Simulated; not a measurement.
# A thicker film of CdF2 (111) from two thinner ones

In a field along its normal an insulating film takes a dipole p. Written as a length, p/(ε₀AE), it should grow by 1 − 1/ε for each ångström added.

How it was computed: unnamed code, plane waves with PAW datasets (the program's set soft_2), PBEsol; fluorite films relaxed at a bulk in-plane lattice constant near the measured one, then held in weak fields of both signs with a dipole correction (A is the cell's area, E the outer field).

```tsv
run	distance between the outer atoms (Å)	p/(ε₀AE) (Å)
2 units	4.672	4.170
3 units	7.776	6.208
5 units	13.983	?
```

Q: Estimate the withheld value from the rows shown.

Two rows fix a line: slope = (6.208 − 4.170) / (7.776 − 4.672) = 0.6566, intercept 1.1023. That slope means ε = 1/(1 − 0.6566) = 2.91. At 13.983 it gives 0.6566 × 13.983 + 1.1023 = 10.284 Å, beyond the rows fitted. Rounding of the rows alone allows about ±0.004 Å there; two rows can't show whether the line holds.

The run itself gives 10.283 Å: a miss of −0.001 Å, or 0.0 % of the value. The length is met to within 1 %, though ε is more sensitive than the length: the two thickest films give ε = 2.91.

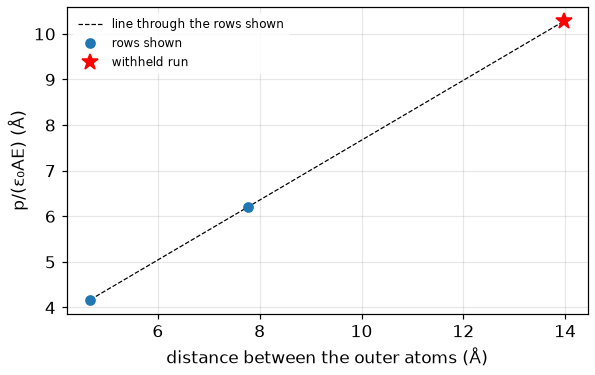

The fit and the withheld run.

Caveats: This is the electronic response alone. A unit is one step of the cut along the normal (a plane, a pair of planes or a cell), and the layers relax along it, away from their bulk spacing where the functional's lattice constant differs from the one held.

Measured cost of this study's runs, whether or not they are used above (PBEsol, CdF2, k-mesh 12×12×1, cutoff 420 eV), all on 4 threads of Arm Neoverse V1, shared host:

| run | atoms | runs | wall time |
| --- | --- | --- | --- |
| relaxation of atoms | 6 | 3 | 15 to 20 s each |
| SCF | 6 | 2 | 7.7 to 7.8 s each |
| relaxation of atoms | 9 | 3 | 27 to 34 s each |
| SCF | 9 | 2 | 15 s each |
| relaxation of atoms and DOS | 15 | 1 | 1.7 min |
| SCF | 15 | 2 | 38 s each |
| relaxation of atoms | 15 | 2 | 69 to 70 s each |

[Logs are printed without paths, hosts, clocks, repeated set-up lines and the standing remarks that a program may print on its own settings, such as how far it seeks lower states.]
